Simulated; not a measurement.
**Ligand exchange: Cu(CH3)(NH3) + GaH2(NH2) → Cu(NH2)(NH3) + GaH2(CH3)**

Species: Cu(CH3)(NH3), singlet; GaH2(NH2), singlet; Cu(NH2)(NH3), singlet; GaH2(CH3), singlet. The partners trade CH3 for NH2: Cu–CH3 and Ga–NH2 bonds give way to Cu–NH2 and Ga–CH3.

Shapes, held fixed at every level: PBE0-D4/def2-TZVP. Flexible molecules stand in one conformer, not always the lowest. Programs: an electronic-structure code. Electronic energies: no zero-point or thermal term.

```
                level                    kind  ΔE (kJ/mol) core time (sum over the molecules)
        HF/def2-TZVPP            Hartree–Fock        +40.3                                  –
     SPW92/def2-TZVPP                     LDA        +47.6                              9.9 s
  BHLYP-D4/def2-TZVPP           global hybrid        +42.3                               22 s
   PBE0-D4/def2-TZVPP           global hybrid        +41.2                               20 s
r2SCAN0-D4/def2-TZVPP           global hybrid        +42.3                               34 s
   wB97M-V/def2-TZVPP  range-separated hybrid        +41.8                               83 s
   wB97X-V/def2-TZVPP  range-separated hybrid        +39.5                               59 s
```

wB97X-V/def2-TZVPP gives ΔE = +39.5 kJ/mol; the levels span +39.5 to +47.6. The median of the levels is +41.8. No measured value is set beside it here. Relativity is left out for Cu, Ga. Core time is wall time times threads, on shared x86 and Arm servers, and rough.

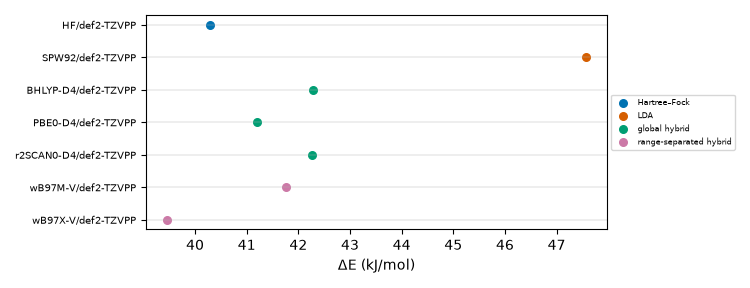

The values of the table, level by level.

Cost: 30 timed runs behind this (inputs of 6 to 9 atoms) took 0.25 to 63 s of wall time each (median 2.4 s), on 2 to 4 threads of AMD EPYC 9R45 or Arm Neoverse V2 (where recorded). Among them: PBE0-D4/def2-TZVPP single point (4 runs, 6 to 9 atoms), 0.45 to 1.9 s each on 2 to 4 threads; PBE0-D4/def2-TZVP vibrational analysis (2 runs, 6 to 8 atoms), 11 to 63 s each on 4 threads. The times give a sense of scale, and aren't a controlled comparison. Some hosts were shared with other jobs. The program was a development build.
